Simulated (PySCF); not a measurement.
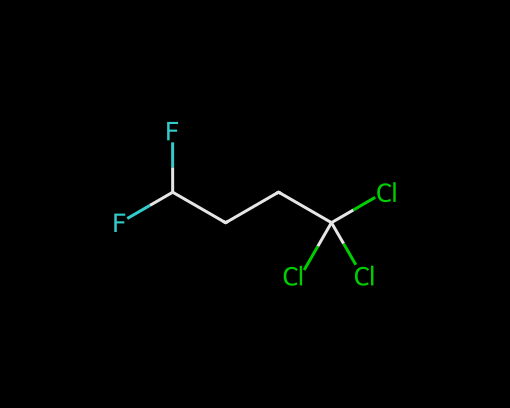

Skeletal drawing of a molecule.

Write the SMILES.

Answer. FC(F)CCC(Cl)(Cl)Cl

Give the formula, hydrogens included.

Answer. C4H5Cl3F2.

An optimisation with GFN2-xTB gave a structure of which point group?

Answer. Cs. Other conformers may differ.

More results for the same structure follow; atom numbers are the same in all pictures, views and colours differ. The geometry was computed by an optimisation with GFN2-xTB. No frequency run is at hand to confirm it as a minimum.

Geometry

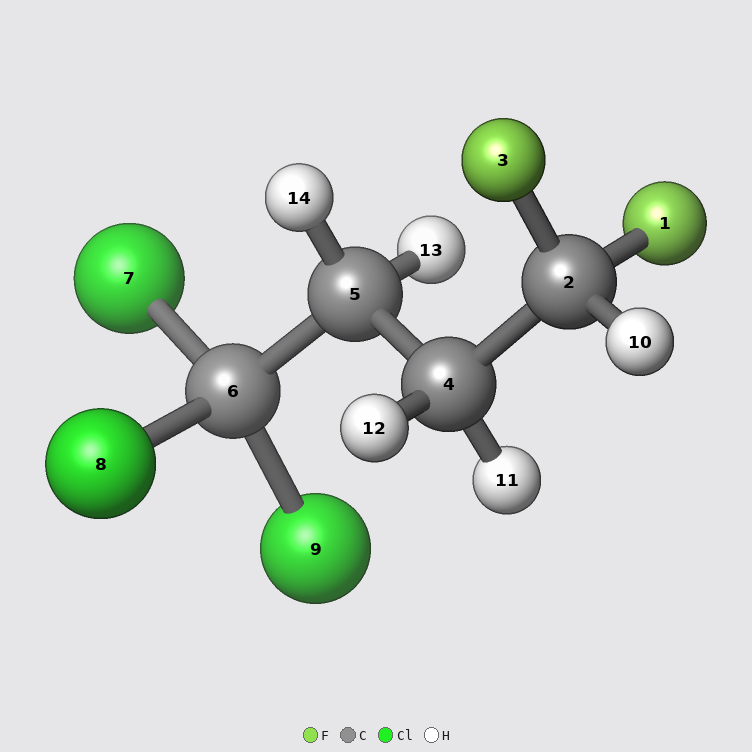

The atoms are numbered. No frequency run is at hand to confirm it as a minimum.

Which atoms are bonded, and how long are the bonds?

| bond | length (Å) | order |
| --- | --- | --- |
| F1–C2 | 1.355 | single |
| C2–F3 | 1.355 | single |
| C2–C4 | 1.522 | single |
| C2–H10 | 1.101 | single |
| C4–C5 | 1.530 | single |
| C4–H11 | 1.090 | single |
| C4–H12 | 1.090 | single |
| C5–C6 | 1.516 | single |
| C5–H13 | 1.092 | single |
| C5–H14 | 1.092 | single |
| C6–Cl7 | 1.781 | single |
| C6–Cl8 | 1.779 | single |
| C6–Cl9 | 1.779 | single |

Excitation

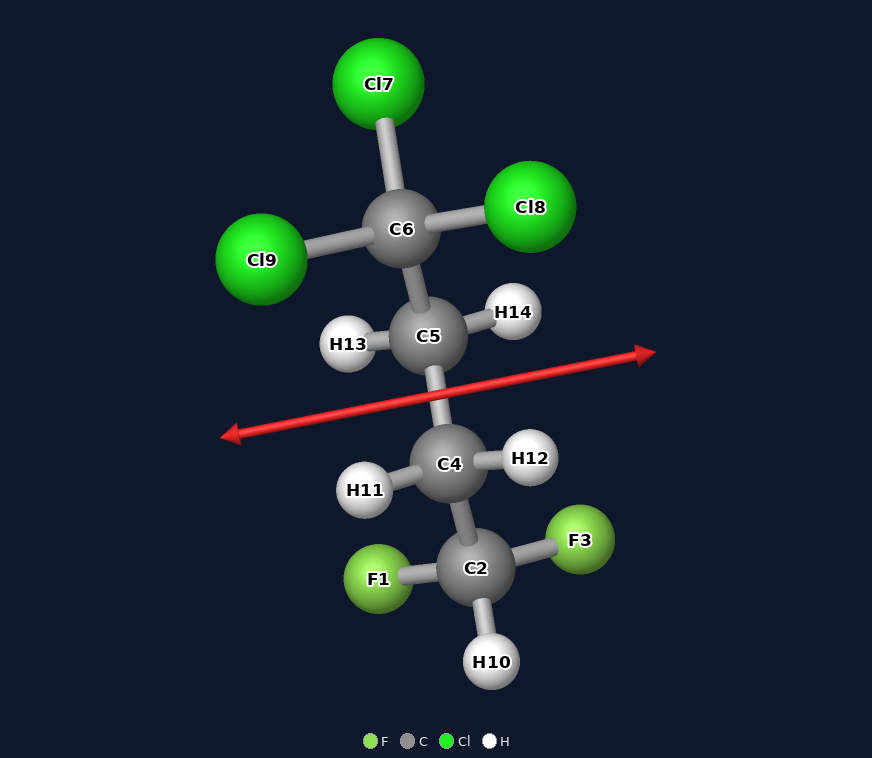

The double arrow shows the direction of the transition dipole to excited singlet state 3 (its length means nothing). No frequency run is at hand to confirm it as a minimum. Level of theory: TDDFT PBE0/def2-SVPD, vertical, gas phase, core orbitals frozen in the response (PySCF 2.14.0).

Where does the transition lie, and how strong is it?

Answer. 6.81 eV (182 nm), oscillator strength 0.016, mainly HOMO−2 → LUMO (weight 0.93); transition dipole 0.79 D.

NMR shielding

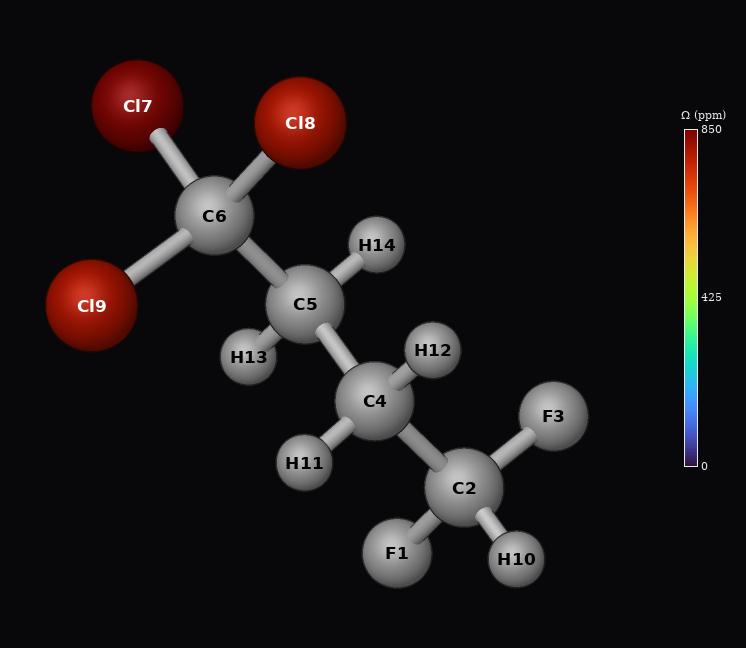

The Cl atoms are coloured by the span of their shielding tensor. No frequency run is at hand to confirm it as a minimum. Level of theory: GIAO PBE0/pcSseg-1 NMR shielding, non-relativistic, gas phase (PySCF 2.14.0). Principal shieldings σ11 ≤ σ22 ≤ σ33, span Ω = σ33 − σ11, skew κ = 3(σiso − σ22)/Ω.

Give the shielding tensors of the Cl atoms.

| atom | σ11 | σ22 | σ33 | σiso | Ω | κ |
| --- | --- | --- | --- | --- | --- | --- |
| Cl7 | 109.2 | 283.6 | 952.9 | 448.6 | 843.8 | 0.59 |
| Cl8, Cl9 | 147.9 | 384.9 | 949.7 | 494.2 | 801.7 | 0.41 |

Shieldings and span in ppm.

Polarisability

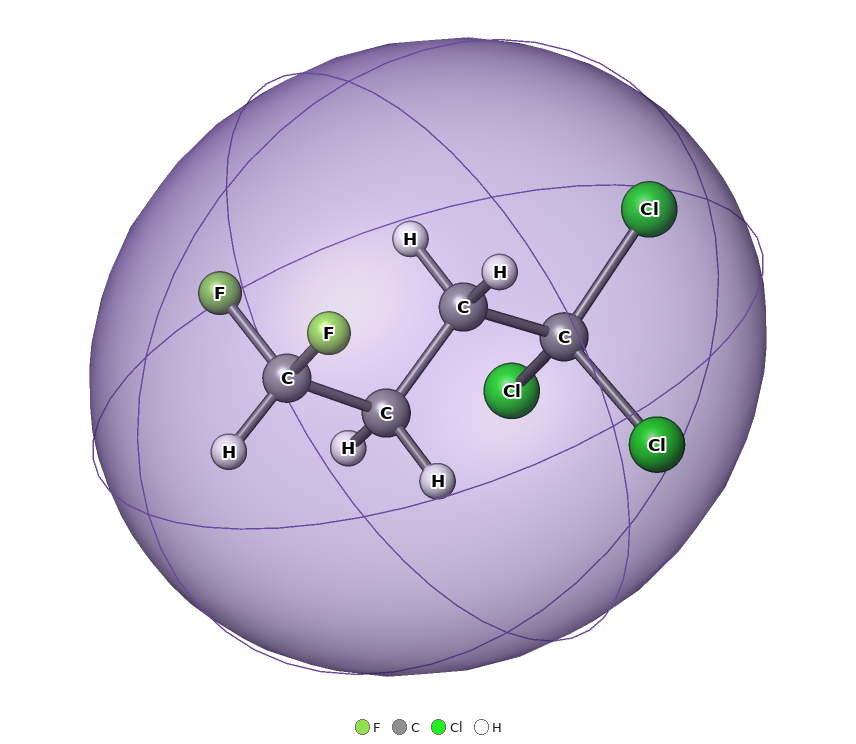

The ellipsoid shows the static dipole polarisability: its half-axes are proportional to the principal values. No frequency run is at hand to confirm it as a minimum. Method: PBE0/def2-SVPD (PySCF 2.14.0).

Give the principal values, the mean and the anisotropy.

Answer. Principal values 87.1, 88.9, 98.9 bohr³; mean 91.6 bohr³ (13.58 Å³); anisotropy 11.0 bohr³, so the longest axis is 1.14 times the shortest.

Wall times with 14 atoms in the input: PBE0/pcSseg-1 NMR shielding, 95 s; TDDFT PBE0/def2-SVPD, 2.2 min. They ran on one thread (processor not recorded). This isn't a like-for-like benchmark.
